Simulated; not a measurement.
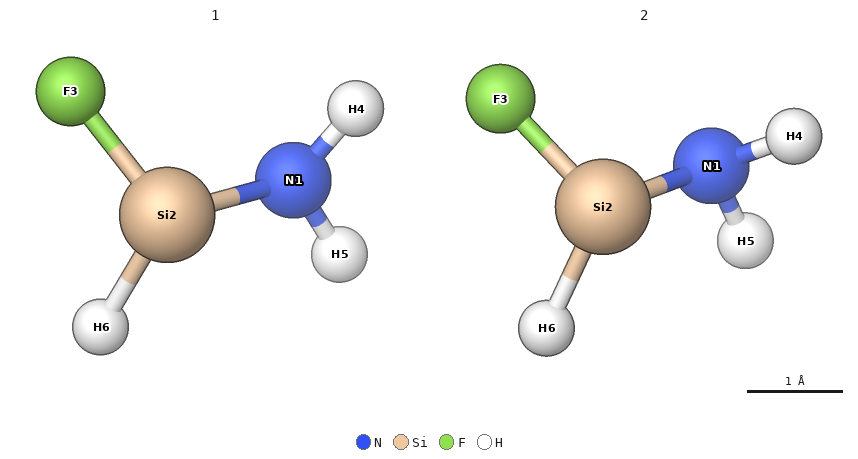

Two geometries of SiNH$_{3}$F (multiplicity 2), drawn at one scale. One is the start of a relaxation, the other its converged end. Style: ball-and-stick. Shown at a tilt.

Computed with UKS PBE/def2-SVP. Set-up: collinear spin; force threshold 0.015 eV/Å; at most 40 steps.

Q: Which geometry has the lower energy?

A: Structure 1 is the relaxed one. The run was meant to prepare an end point of a later path (torsion) calculation, from a guessed geometry; whether the relaxed structure still is that end point isn't judged here. After 8 accepted moves (9 points after the start) the energy has fallen by 53.7 kJ/mol. Largest force component: 3.7 eV/Å at the start, 0.01 eV/Å at the end. The line search rejected the trial step at point 6 of the run, counted from 0. The atom that moves furthest after the best rigid fit is H4 (0.41 Å). By element the largest moves are H 0.41 Å, F 0.22 Å, N 0.20 Å, Si 0.11 Å. Some distances before and after: N1–Si2 1.652 → 1.742 Å, Si2–F3 1.578 → 1.650 Å, N1–H4 1.076 → 1.024 Å, Si2–H6 1.487 → 1.519 Å. Among the angles between lasting bonds that change: Si2–N1–H4 106.6° → 120.8°, H4–N1–H5 101.7° → 110.6°, N1–Si2–F3 101.9° → 108.0°. The run took roughly 21 core-seconds on a shared host.
